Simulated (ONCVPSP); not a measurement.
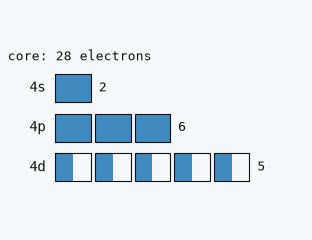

Figure 1. The valence shells of the reference configuration: a box for each of the 2l + 1 orbitals, shaded by the share of the shell that is filled, with the electron count at the right. The shells are those of the unaltered input.

Pseudopotential generation, with input and output: Tc

Technetium (Tc, Z = 43), core [Ar] 3d10, reference valence 4s2 4p6 4d5 (an ion of charge +2), valence charge 15. (This line and the method describe the unaltered input from which the odd one was made.) Level asked for: ONCV potential, LDA (Perdew-Wang 92), scalar-relativistic, made with ONCVPSP 4.0.1.

### The input
```
# ATOM AND REFERENCE CONFIGURATION
# atsym  z   nc   nv     iexc    psfile
  Tc 43.00    6    3  -001012      upf
#
#   n    l    f
    1    0    2.00
    2    0    2.00
    2    1    6.00
    3    0    2.00
    3    1    6.00
    3    2   10.00
    4    0    2.00
    4    1    6.00
    4    2    5.00
#
# PSEUDOPOTENTIAL AND OPTIMIZATION
# lmax
    2
#
#   l,   rc,      ep,       ncon, nbas, qcut
    0    1.55    0.00    4    8   18.00
    1    1.30    0.00    4    7    5.60
    2    1.55    0.00    3    7    5.90
#
# LOCAL POTENTIAL
# lloc, lpopt,  rc(5),   dvloc0
    4    5    1.15    2.00
#
# VANDERBILT-KLEINMAN-BYLANDER PROJECTORs
# l, nproj, debl
    0    2    1.30
    1    2    2.40
    2    2    3.10
#
# MODEL CORE CHARGE
# icmod, fcfact, rcfact
    3    3.25    1.70
#
# LOG DERIVATIVE ANALYSIS
# epsh1, epsh2, depsh
   -5.00    5.00    0.04
#
# OUTPUT GRID
# rlmax, drl
    6.00    0.01
#
# TEST CONFIGURATIONS
# ncnf
    4
# nvcnf
#   n    l    f
    4
    4    0    2.00
    4    1    6.00
    4    2    5.00
    5    0    2.00
#
    4
    4    0    2.00
    4    1    6.00
    4    2    5.00
    5    0    1.00
#
    3
    4    0    2.00
    4    1    6.00
    4    2    4.00
#
    4
    4    0    2.00
    4    1    6.00
    4    2    5.50
    5    0    1.50
#
```

Launched with:
```bash
oncvpsp.x < Tc.dat > Tc.out
```

### Log (extracts)
```
ONCVPSP  (Optimized Norm-Conservinng Vanderbilt PSeudopotential)
scalar-relativistic version 4.0.1

#   n    l    f        energy (Ha)
    1    0    2.00    -7.6647719E+02
    2    0    2.00    -1.0989356E+02
    2    1    6.00    -9.8488469E+01
    3    0    2.00    -1.9615973E+01
    3    1    6.00    -1.5872161E+01
    3    2   10.00    -9.7929552E+00
    4    0    2.00    -3.2973737E+00
    4    1    6.00    -2.2687883E+00
    4    2    5.00    -8.3557524E-01

Reference configufation results
  iterations    22
  all-electron total energy (Ha)   -4.28039064D+03

Begin loop to  construct optimized pseudo wave functions
and semi-local pseudopoentials for all angular momenta

WARNING wellstate: negative energy specified for n= 5 l=  0
WARNING scattering state with energy  0.25000000
WARNING will be used for the first projector

   Wellstate for l =  0  n =  6
     eigenvalue =   0.2500
     asymptotic potential =   0.7500
     half-point radius =  3.8146

Calculating optimized projector #   1

 for l=   0

    Fraction of norm inside rc  0.905369
    Optimizing pswf for qcut=  18.01 a_B^-1,  ecut= 162.21 Ha
    Residual kinetic energy error=  3.35D-10 Ha
 ERROR pspot:  first pseudo wave function has node,          program will stop
 ERROR pspot: try changing psp parameters for this l
```

### What the run reported

```tsv
quantity	value
outcome	ended with an error
hardware	1 CPU thread, shared host
```

### What went wrong

One thing in this input was made wrong on purpose: qcut of l = 0 set to 18.00. The generator stopped with the message “ERROR pspot: first pseudo wave function has node, program will stop”. In words: the optimised pseudo-wave of the first projector has a node, so the radial equation cannot be inverted for a potential. It was at work on the s channel when it stopped.

Time and hardware: the ONCVPSP run behind this lasted 0.25 s of wall time on one thread (processor not recorded).
